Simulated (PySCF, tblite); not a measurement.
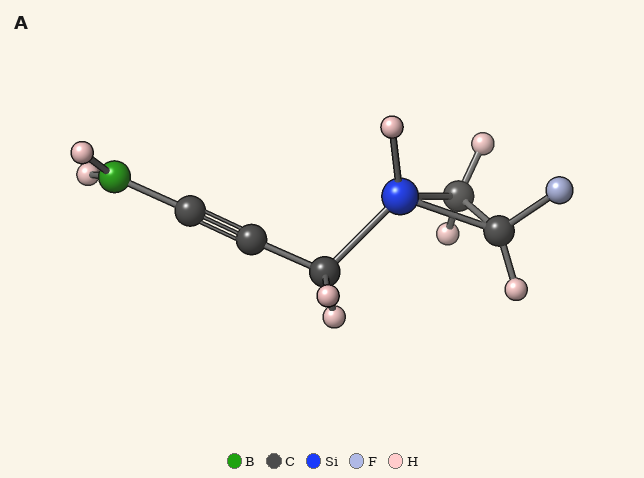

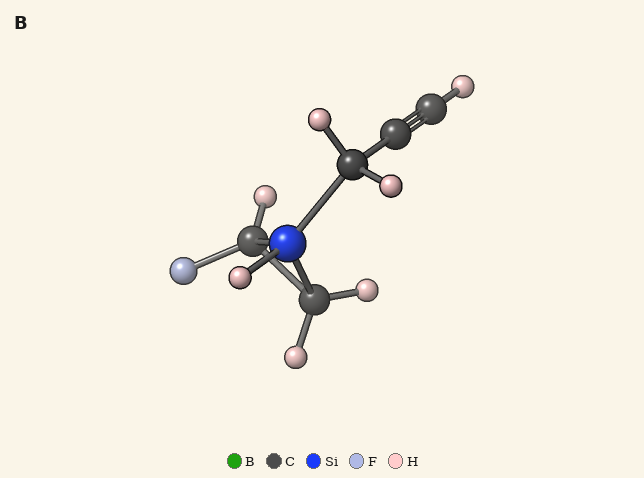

Two related species, optimised with GFN2-xTB; properties computed with PySCF 2.14.0. Both: charge 0, singlet.

Question: Identify both.

Answer: A is C5H8BFSi (BC#CC[Si@@H]1C[C@H]1F), B is C5H7FSi (C#CC[Si@@H]1C[C@H]1F).

Compare them. With PBE0/def2-SVPD: dipole moment (D), HOMO–LUMO gap (eV), HOMO energy (Kohn–Sham orbital) (eV), lowest vertical singlet excitation (eV), mean static polarisability (bohr³). With PBE0/pcSseg-1: shielding of Si (ppm), Hirshfeld charge of Si (e), IAO charge of Si (e). With GFN2-xTB: mean Si–C length (Å), mean Si–H length (Å).

```json
{"quantity": "dipole moment (D)", "A": "1.59", "B": "2.26"}
{"quantity": "HOMO–LUMO gap (eV)", "A": "5.03", "B": "7.12"}
{"quantity": "HOMO energy (Kohn–Sham orbital) (eV)", "A": "−7.15", "B": "−6.91"}
{"quantity": "lowest vertical singlet excitation (eV)", "A": "3.82", "B": "6.02"}
{"quantity": "mean static polarisability (bohr³)", "A": "106.9", "B": "83.0"}
{"quantity": "shielding of Si (ppm)", "A": "458.6", "B": "461.8"}
{"quantity": "Hirshfeld charge of Si (e)", "A": "0.35", "B": "0.34"}
{"quantity": "IAO charge of Si (e)", "A": "0.81", "B": "0.79"}
{"quantity": "mean Si–C length (Å)", "A": "1.898", "B": "1.896"}
{"quantity": "mean Si–H length (Å)", "A": "1.450", "B": "1.452"}
```

Each is one conformer, and GFN2-xTB frequency runs at these geometries show minima.

The geometry is semi-empirical. Around B, Si such bond lengths and angles can be off by a tenth of an ångström or more and by several degrees, and values that hang on the shape move with them.

Wall times with 14 to 16 atoms in the input: PBE0/pcSseg-1 NMR shielding in PySCF (2 runs), 21 to 29 s each; TDDFT PBE0/def2-SVPD in PySCF (2 runs), 39 to 61 s each. They ran on one thread of Arm Neoverse V1. Each time covers all that its run computed. The hosts were shared with other jobs, which can slow a run.
